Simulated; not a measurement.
# PbO (model cell, started as layered BN type), mode at q = (0, 0.333, 0) of 190.3i cm⁻¹, pattern of space group no. 12: energy from the parent against largest atomic shift, fitted and tested on a withheld row

System: PbO (model cell, started as layered BN type), mode at q = (0, 0.333, 0) of 190.3i cm⁻¹, pattern of space group no. 12, 6 Pb and 6 O in the cell. Cell as run: a = 4.239, b = 5.243, c = 11.216 Å, angles 90.0, 79.1, 90.0°, 12 atoms. From the study “PbO (model cell, started as layered BN type): following an unstable mode”.

Method: DFT PBEsol, scalar-relativistic, plane waves, PAW; PAW set soft_1. Settings shared by all rows: cutoff 420 eV. Of the 2 patterns followed to their end from this parent, this one ends 0.890 meV/atom above the lowest, P-3m1. Another end point lies within 1 meV/atom; how such a difference moves with mesh and cutoff was not tested. Each path keeps the symmetry of its pattern, so a lower phase may lie along a pattern not tried. Spin-orbit coupling is left out, which can matter for the heavy elements here. The starting cell was built on a prototype and not taken from a measurement, so the phase need not exist.

The table, with one value held back:

```tsv
largest atomic shift (Å)	energy from the parent (meV/atom)
0	0.00
0.04	?
0.08	-1.73
0.14	-5.04
0.22	-11.14
0.32	-18.25
0.45	-15.97
0.6	31.69
```

**Question.** What energy from the parent should the row at largest atomic shift = 0.04 Å hold? Fit a suitable law to the other rows.

**Law.** Measured from the parent, where it is zero, the energy is expanded in even powers of the amplitude, as for a mode whose two signs are alike. In symbols, E = c2 u² + c4 u⁴ + c6 u⁶, with energy from the parent in meV/atom.

**Fit.** Least squares on 6 rows gives c2 = -274.905, c4 = 916.873 and c6 = 253.53.

```tsv
largest atomic shift (Å)	computed	fit	computed − fit
0.08	-1.73	-1.722	-0.008
0.14	-5.04	-5.034	-0.006
0.22	-11.14	-11.129	-0.011
0.32	-18.25	-18.264	0.014
0.45	-15.97	-15.965	-0.005
0.6	31.69	31.690	0.000
```

The quadratic term is negative, so the parent is unstable along this mode; the fit's minimum lies at u = 0.376 Å, 19.8 meV/atom down.

**Prediction.** At largest atomic shift = 0.04 Å the law predicts -0.437 meV/atom. The computed value is -0.44 meV/atom, within one unit of its last digit of the prediction. The row lies between zero, where the law vanishes, and the first fitted row, so this is an interpolation. The miss is of the size of the rounding of the printed values.

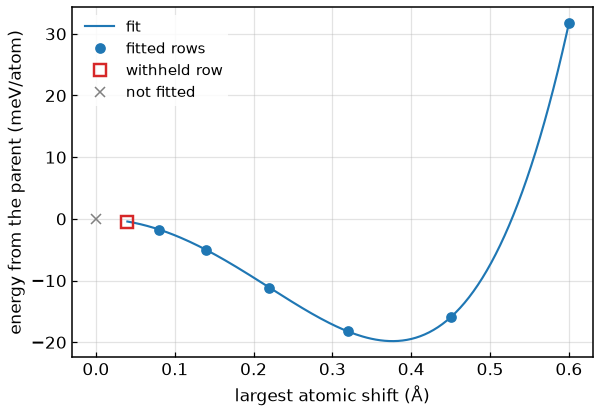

The rows, the fitted law and the withheld row.

Measured cost of this study's runs, whether or not they are used above (PBEsol, PbO, cutoff 420 eV), all on 4 threads of Arm Neoverse V1, shared host:

| run | atoms | k-mesh | q-mesh | runs | wall time |
| --- | --- | --- | --- | --- | --- |
| SCF | 4 | 6×6×4 | – | 1 | 3.7 s |
| cell relaxation | 4 | 9×9×4 | – | 5 | 2.4 to 77 s each |
| DFPT phonons and Raman tensors | 4 | 9×9×4 | – | 2 | 8.5 to 9.1 min each |
| DFPT phonons | 4 | 9×9×4 | 3×3×2 | 1 | 3.9 min |
| SCF | 4 | 9×9×4 | – | 8 | 1.1 to 1.7 s each |
| SCF | 12 | 6×6×6 | – | 9 | 13 to 36 s each |

[Logs are printed without paths, hosts, clocks, repeated set-up lines and the standing remarks that a program may print on its own settings, such as how far it seeks lower states.]

[Hosts, paths, dates, database ids (printed as entryN), source tags and the programs' standing remarks are cut or masked in the printed files.]
